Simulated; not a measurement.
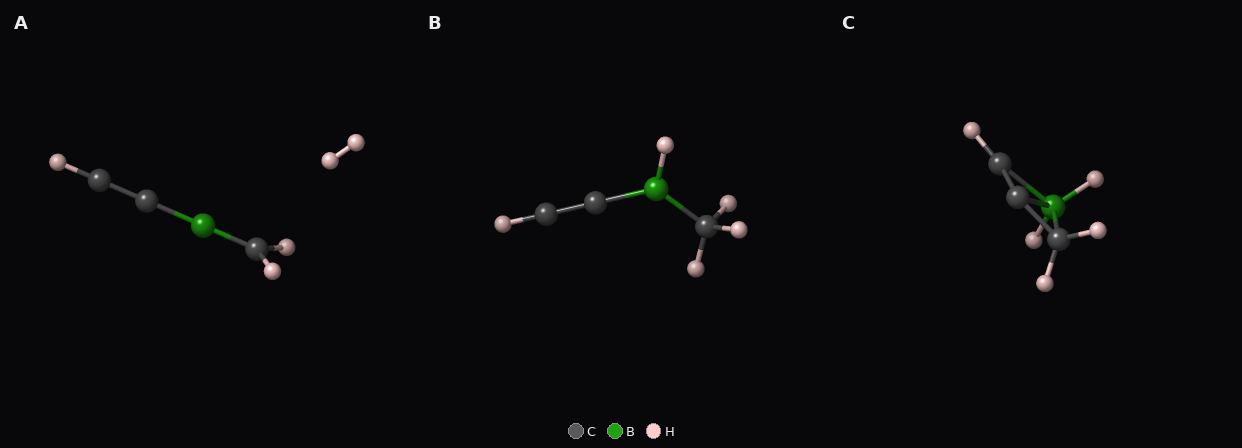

3 stationary structures of one formula. Geometries: PBE-D4/def2-SVP. Electronic energies: PBE-D4/def2-SVP, without zero-point energy. No frequency run is at hand to confirm each as a minimum. Each is one conformer, not always the lowest.

Which structure is the most stable?

B is lowest; C lies 0.573 eV above it, A lies 2.176 eV above it.

Timing: 3 timed runs behind this (inputs of 9 atoms) took 11 to 22 s of wall time each, on 2 threads of Arm Neoverse V2. The hosts were shared, and the program was a development build.
